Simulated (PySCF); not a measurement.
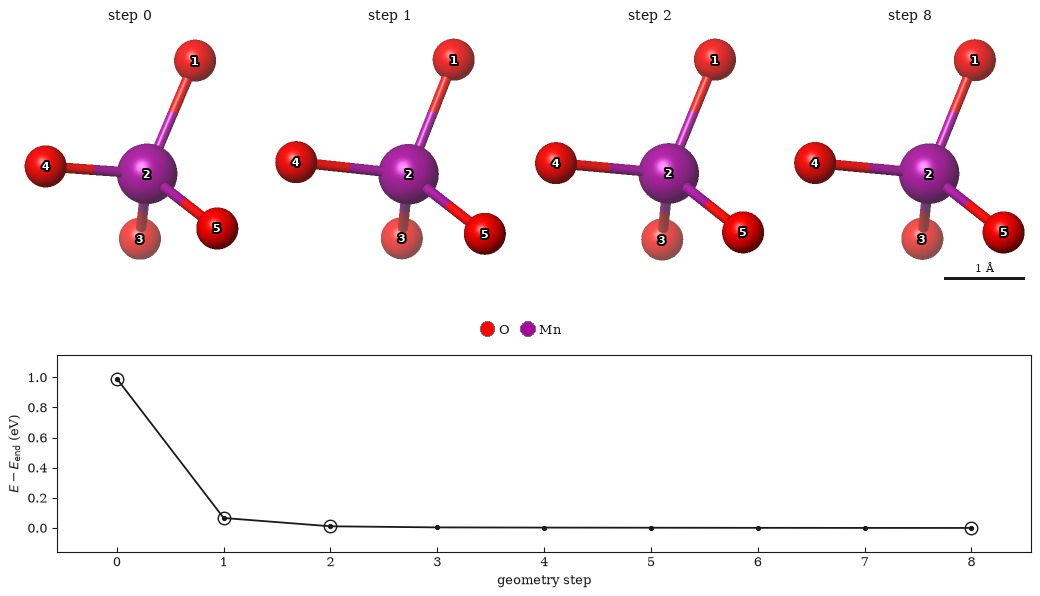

Frames of a relaxation of MnO4 (charge −1), marked on the history of the run. A ball-and-stick model, seen from a free direction.

The start comes from GFN2-xTB. Its atoms were then displaced at random by about 0.03 Å.

Computed with PySCF 2.14.0, density-fitted response routines, PBE0-D3(BJ)/def2-SVP geometry optimisation, gas phase. 

### Describe the path.

The largest move after the best rigid fit is that of O4, 0.14 Å. By element the largest moves are O 0.14 Å, Mn 0.03 Å. Some distances before and after: Mn2–O4 1.426 → 1.574 Å, Mn2–O3 1.520 → 1.574 Å, Mn2–O5 1.522 → 1.575 Å. Among the angles between lasting bonds that change: O4–Mn2–O5 105.3° → 109.4°, O1–Mn2–O3 112.4° → 109.4°, O1–Mn2–O5 107.1° → 109.6°. Over 8 geometry steps the energy falls by 0.991 eV. The run took 22 s on 1 thread of Arm Neoverse V2, with other jobs on the host. From step 0 to 1: O4 moves most (0.13 Å), energy −0.925 eV. From step 1 to 2: O4 moves most (0.04 Å), energy −0.055 eV. From step 2 to 8: energy −0.011 eV.

| step | E − E(0), eV |
| --- | --- |
| 0 | 0.0000 |
| 1 | -0.9252 |
| 2 | -0.9803 |
| 3 | -0.9876 |
| 4 | -0.9889 |
| 5 | -0.9898 |
| 6 | -0.9905 |
| 7 | -0.9911 |
| 8 | -0.9913 |

Limits of the set-up: the basis has no diffuse functions, which an anion needs.
